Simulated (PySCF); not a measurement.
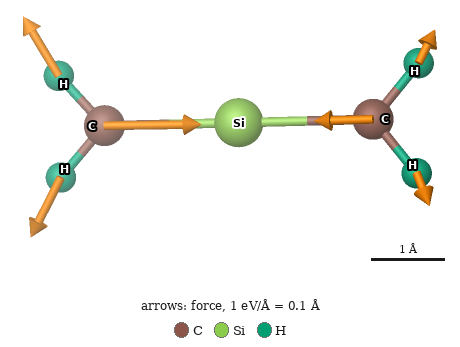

Starting geometry of C2H4Si with the computed forces as orange arrows. The picture is a ball-and-stick view, seen at a tilt.

These are results of RKS PBE-D4/def2-SVP, density fitting (PySCF), not measurements. 

**What follows when this structure is relaxed?**

It isn't relaxed: the largest force vector, on a C atom, is 13.70 eV/Å. The final displacements have little in common with the starting forces (cosine between the two patterns 0.08). Over 17 geometry steps the energy falls by 96.2 kcal/mol. The largest moves after the best rigid fit, 0.67 Å, are those of H atoms. Largest moves by element: H 0.67 Å, C 0.18 Å. Si stays in place. Near-neighbour distances that change, for instance: C–Si 1.888 → 1.709 Å, C–H 0.940 → 1.101 Å, C–H 0.996 → 1.100 Å. Bond angles that change, for instance: H–C–H 96.3° → 117.9°, H–C–H 102.0° → 118.0°, Si–C–H 131.9° → 121.0°. The run took 61 s on 2 threads of Intel Xeon 6975P-C (shared host).
